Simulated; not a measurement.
SnTe (puckered layers in the stacking of the orthorhombic crystal), computed twice by G0W0.

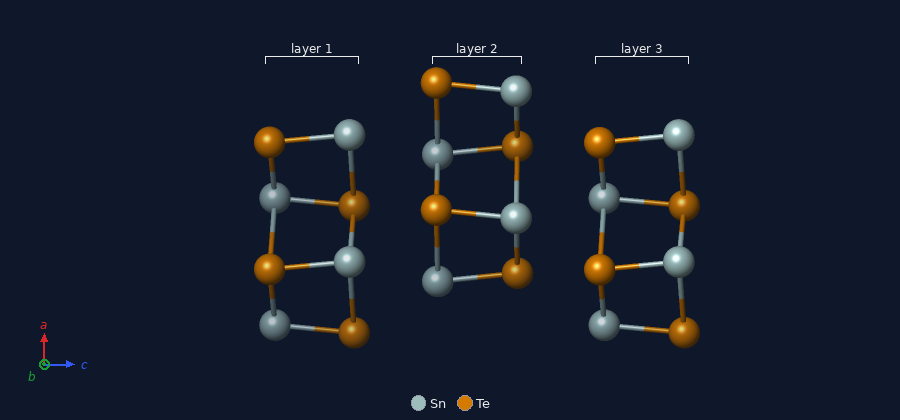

The structure (tin teal, tellurium orange). 2×1×1 cells are drawn.

The cell holds 12 atoms: 6 Sn and 6 Te. Its edges and angles: a = 4.652 Å, b = 4.501 Å, c = 53.500 Å, α = 90.0°, β = 90.0°, γ = 90.0°. Regions: layer 1, 4 atoms (2 Sn and 2 Te); layer 2, 4 atoms (2 Sn and 2 Te); layer 3, 4 atoms (2 Sn and 2 Te). Vacuum lies along c.

```xyz
12
Lattice="4.6517 0.0000 0.0000 0.0000 4.5013 0.0000 0.0000 0.0000 53.5000" Properties=species:S:1:pos:R:3
Sn    0.3696    1.1253   19.1868
Sn    2.6935    3.3759   22.1770
Te    2.4214    3.3759   19.2328
Te    0.0866    1.1253   22.1036
Sn    4.2982    3.3759   28.3162
Sn    1.9724    1.1253   25.1838
Te    2.2715    1.1253   28.1204
Te    4.5974    3.3759   25.3796
Sn    0.3677    1.1253   31.3230
Sn    2.6954    3.3759   34.3132
Te    2.4124    3.3759   31.3964
Te    0.0955    1.1253   34.2672
```

The structure was relaxed with PBE-D3(BJ). The runs that relaxed it are not among those shown. Spin-orbit coupling is left out unless a run names it.

The first (start PBE, 4×4×1 mesh, 1489 empty bands, screening to 70 eV, PAW set soft_1 files; 1 × NVIDIA H100 80GB HBM3 (shared by 6 runs) with 3 threads of AMD EPYC 7R13 (Zen 3), shared host) gave, on its mesh: starting gap 0.96 eV, G0W0 gap 1.02 eV, mean of 1 + 4πα/V (set by the cell height) 6.43, 20 min.

The second changes empty bands from 1489 to 595 and screening cutoff (eV) from 70.0 to 38. What does it give?

It gave: starting gap 0.96 eV, G0W0 gap 0.94 eV, mean of 1 + 4πα/V (set by the cell height) 6.56, 60 s. The G0W0 gap moves by −0.07 eV, +0.00 eV from the start and −0.07 eV from the correction. Σc changes by +0.30 eV at the valence top and +0.23 eV at the conduction bottom, and Σx − Vxc between them by +0.00 eV.

Limits: not at the basis limit; coarse mesh for a sheet; no spin-orbit coupling.

[Paths, hosts, dates, memory and timing lines, banners, echoed tables and standing remarks are left out of the program output.]

[Logs are printed without paths, hosts, clocks, repeated set-up lines and the standing remarks that a program may print on its own settings, such as how far it seeks lower states.]

[Runs of the session that timed out or met a known fault of the program may be left out.]

[Cells called generated may have been cut or substituted from an entry of the Crystallography Open Database or the Materials Project.]

[Hosts, paths, dates, database ids (printed as entryN), source tags and the programs' standing remarks are cut or masked in the printed files.]
